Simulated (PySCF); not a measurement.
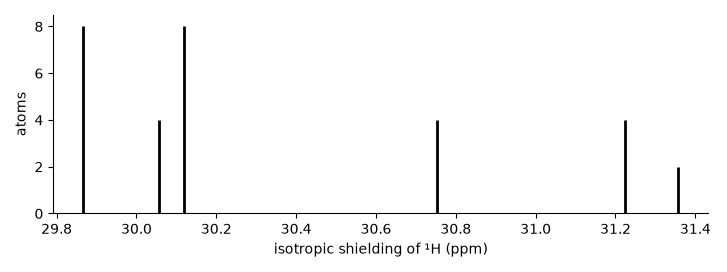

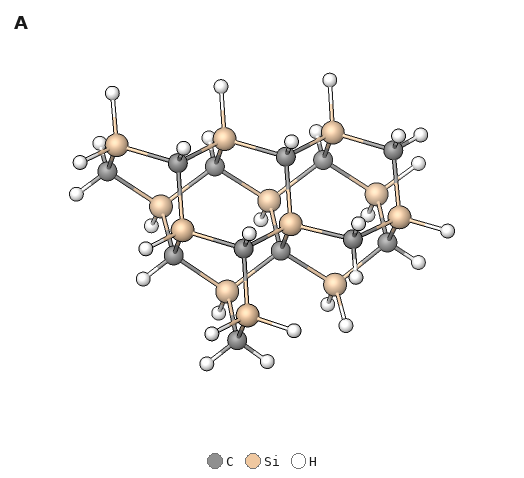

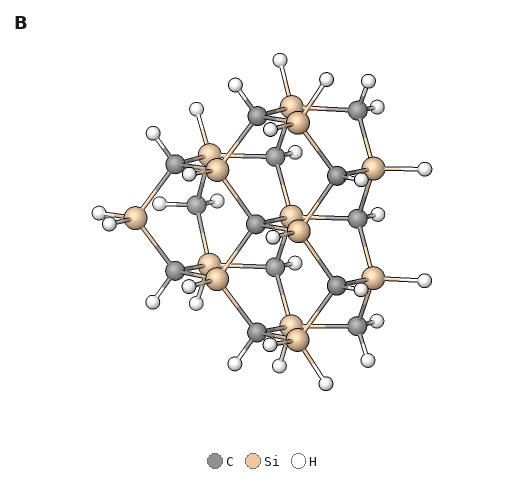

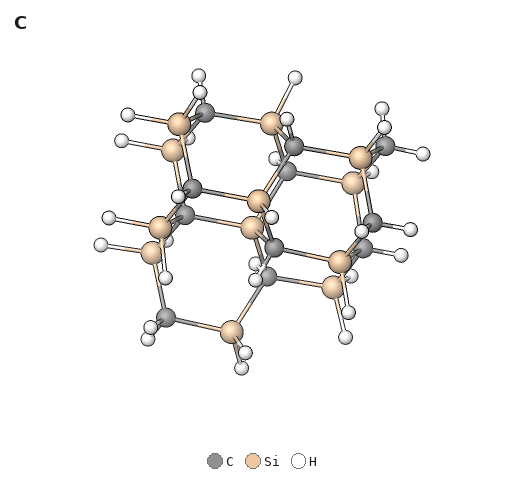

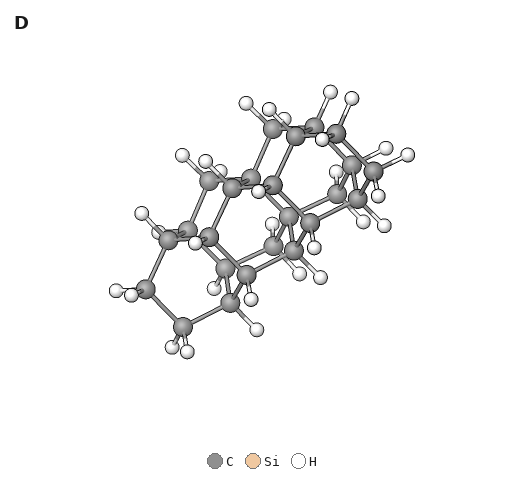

The sticks are computed shieldings of one of the molecules, for one fixed geometry (GFN2-xTB) without averaging over rotations. Low shielding means a high chemical shift. Method: GIAO KT3/pcSseg-1 NMR shielding, non-relativistic, gas phase (PySCF 2.14.0).

Which molecule gives this pattern?

D, `C1C[C@H]2[C@@H]3C[C@@]45C[C@H]6[C@H]7C[C@@]48C[C@@H]3[C@@H]1[C@H]1[C@@H]2[C@@H]5[C@H]2[C@@H]6CC[C@@H]7[C@H]2[C@H]18`. Its 30 H atoms give lines at 29.87 (8 atoms), 30.06 (4 atoms), 30.12 (8 atoms), 30.75 (4 atoms), 31.22 (4 atoms), 31.36 (2 atoms) ppm.

The geometry is semi-empirical. Around Si such bond lengths and angles can be off by a tenth of an ångström or more and by several degrees, and values that hang on the shape move with them.

Run times: 4 timed runs behind this (KT3/pcSseg-1 NMR shielding; inputs of 53 to 56 atoms) took 43 s to 1.9 min of wall time each, on 2 threads of various Arm Neoverse processors. The hosts were shared with other jobs.
